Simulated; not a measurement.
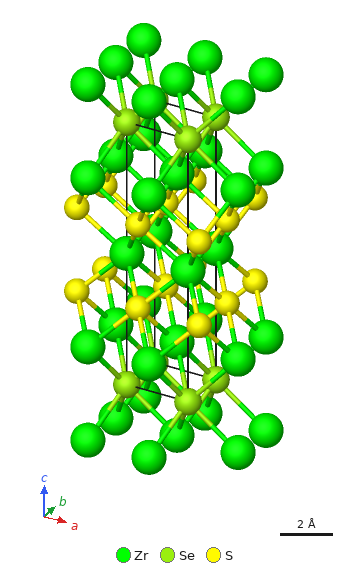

A crystal of Zr3SeS2 (a generated structure, set up in P-6m2), before the relaxation. The picture is a ball-and-stick view of the cell of the calculation, seen slightly off an axis.

Method: DFT PBE, scalar-relativistic, plane waves, PAW.

The input:
```yaml
crystal:
  lattice:
    - [3.5125692732, -2.89e-08, 0.0]
    - [-1.7562846116, 3.0419742376, 0.0]
    - [0.0, 0.0, 10.4594745]
  atoms:
    - { symbol: Zr, position: [0.6666666667, 0.3333333333, 0.177769] }
    - { symbol: Zr, position: [0.6666666667, 0.3333333333, 0.822231] }
    - { symbol: Zr, position: [0.0, 0.0, 0.5] }
    - { symbol: Se, position: [0.0, 0.0, 0.0] }
    - { symbol: S, position: [0.3333333333, 0.6666666667, 0.340655] }
    - { symbol: S, position: [0.3333333333, 0.6666666667, 0.659345] }
basis:
  ecutwfc: 420
kpoints:
  mp_grid: { grid: [12, 12, 4] }
hamiltonian:
  xc: pbe
scf:
  occupations: { method: fermi_dirac, width: 0.15 }
output:
  forces: true
  stress: true
  eigenvalues: true
relax:
  adjacent_minimum: "off"
  f_tol: 0.001
  max_steps: 60
  cell: { stress_tol: 0.01 }
```

Launched with:
```bash
dft run input.yaml --threads 4 --pin off --max-ram 8192MiB --backend cpu --events-out ev --progress --plain --runs-dir out
```

**Where does the relaxation end?**

The energy falls by 1.7 meV per cell of the calculation in 5 accepted moves (6 points after the start). The largest force component goes from 0.018 to 0.00018 eV/Å. The pressure goes from 0.22 to 0.00 GPa. The SCF was repeated once at an unchanged geometry on a basis and grid sized afresh for the cell, which shifted the energy by less than 0.05 meV per cell of the calculation at most. The largest moves relative to the cell, 0.005 Å, are those of Zr1 and Zr2. Zr2 goes along −c. Largest moves by element: Zr 0.005 Å, S 0.001 Å. Se stays in place. The drawn cell changes as follows: a = b 3.513 → 3.527 Å (+0.4 %), c 10.459 → 10.394 Å (−0.6 %); the volume changes by +0.2 %. Near-neighbour distances that change, for instance: Zr1–S5 2.649 → 2.644 Å. The space group stays P-6m2 (No. 187).

History of the run:

| step | E − E(0), meV/atom | largest force component, eV/Å | pressure, GPa | volume, Å³/atom | note |
| --- | --- | --- | --- | --- | --- |
| 0 | 0.00 | 0.0179 | 0.22 | 18.627 |  |
| 1 | -0.08 | 0.0236 | -0.56 | 18.750 |  |
| 2 | -0.26 | 0.0220 | -0.11 | 18.681 |  |
| 3 | -0.27 | 0.0139 | -0.04 | 18.670 |  |
| 4 | -0.28 | 0.0039 | -0.01 | 18.664 |  |
| 5 | -0.28 | 0.0002 | 0.00 | 18.663 |  |
| 6 | -0.28 | 0.0002 | 0.00 | 18.663 | same geometry, new basis |

The structure at the end:

```
Zr Se S
1.0
     3.52701    0.00000    0.00000
    -1.76351    3.05448    0.00000
     0.00000    0.00000   10.39429
Zr Se S
3 1 2
Direct
  0.66667 0.33333 0.17828
  0.66667 0.33333 0.82172
  0.00000 0.00000 0.50000
  0.00000 0.00000 0.00000
  0.33333 0.66667 0.34058
  0.33333 0.66667 0.65942
```

Timing: the PBE cell relaxation behind this (6 atoms in its input) took 31 s of wall time on 4 threads of Intel Xeon Platinum 8488C (Sapphire Rapids), with a peak memory of 0.67 GiB. The host was shared, and the program was a development build.
